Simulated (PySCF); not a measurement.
C7H8OS (SMILES CSc1ccc(O)cc1)

```xyz
17

C     3.2046   -0.2447   -0.1612
S     2.1361   -1.3283    0.7929
C     0.5454   -0.5877    0.5959
C     0.2841    0.5557   -0.1624
C    -1.0119    1.0638   -0.2586
C    -2.0714    0.4394    0.3988
O    -3.3442    0.8887    0.3378
C    -1.8150   -0.7071    1.1603
C    -0.5269   -1.2100    1.2560
H     4.2174   -0.6575   -0.0570
H     3.2020    0.7829    0.2325
H     2.9363   -0.2382   -1.2285
H     1.0856    1.0712   -0.6926
H    -1.1952    1.9615   -0.8578
H    -3.3753    1.6760   -0.2153
H    -2.6467   -1.1927    1.6745
H    -0.3435   -2.1056    1.8556
```

Geometry: PBE0-D3(BJ)/def2-SVP.

Computed with wB97X-D/def2-SVPD, SCF density, gas phase in PySCF 2.14.0.

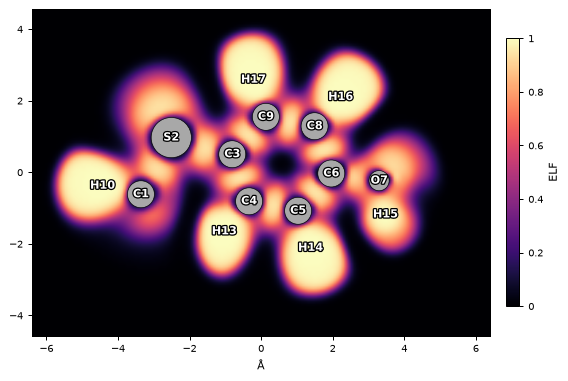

Figure 1. ELF on the plane of atoms O7, C6 and C8. Grey discs cover the atomic cores.

> Read the bonding off the picture.

- The plane passes through C, S, O and H nuclei.
- C–O (1.35 Å): the ELF peaks at about 0.90 between the atoms; a polar covalent bond.
- C–C (1.39 Å): the ELF peaks at about 0.95 between the atoms, as expected for a covalent bond.
- C–S (1.77 Å): the ELF peaks at about 0.95 between the atoms; localised, covalent bonding.
- O–H (0.96 Å): the ELF climbs to about 1 towards the hydrogen, as it does in any bond to H (an ordinary covalent bond to hydrogen).
- C–H (1.09 Å): the ELF climbs to about 1 towards the hydrogen; a covalent bond by its length.
- The ELF also peaks beside O7 and S2, away from the bonds: lone-pair regions.

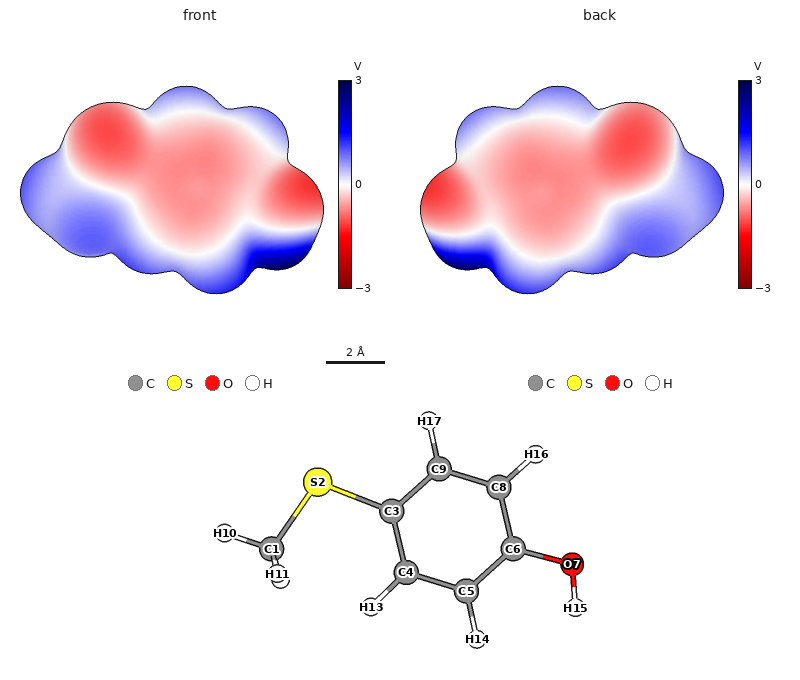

Figure 2. The molecular electrostatic potential painted on the density surface at 0.002 e/bohr³, seen from the front and from behind; the colour scale runs from red (negative) to blue (positive). The bare structure is drawn below in the same view.

> Which sites attract a positive test charge, and which a negative one?

A positive charge is drawn to the negative regions and a negative charge to the positive ones. The most negative region (about −1.2 V, or −28 kcal/mol for a unit charge) lies over O7, the most positive (about +2.7 V, or +62 kcal/mol for a unit charge) over H15. O7 is a likely acceptor of a hydrogen bond.

> What dipole moment does the calculation give?

Its dipole moment is 2.66 D.

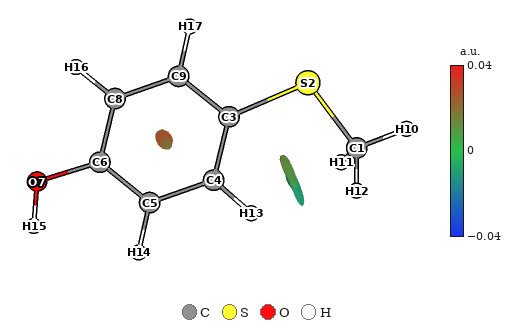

Figure 3. Non-covalent interaction (NCI) plot: the surface where the reduced density gradient is 0.5, for densities under 0.05 a.u., coloured by sign(λ₂)ρ; seen at an oblique angle.

> What holds or crowds the atoms apart from the covalent bonds?

Between H13 and C4 on one side and C1 on the other: a weak contact, attractive (blue-green) on one side and crowded (olive to red) on the other; inside the ring or cage of C3, C4, C5, C6, C8 and C9: steric crowding (red).

Time and hardware: the TDDFT wB97X-D/def2-SVPD run behind this (17 atoms in its input) took 5.5 min on one thread of Intel Xeon at 2.5 GHz, with a peak memory of 1.2 GiB. The host was shared, so the time is rough.
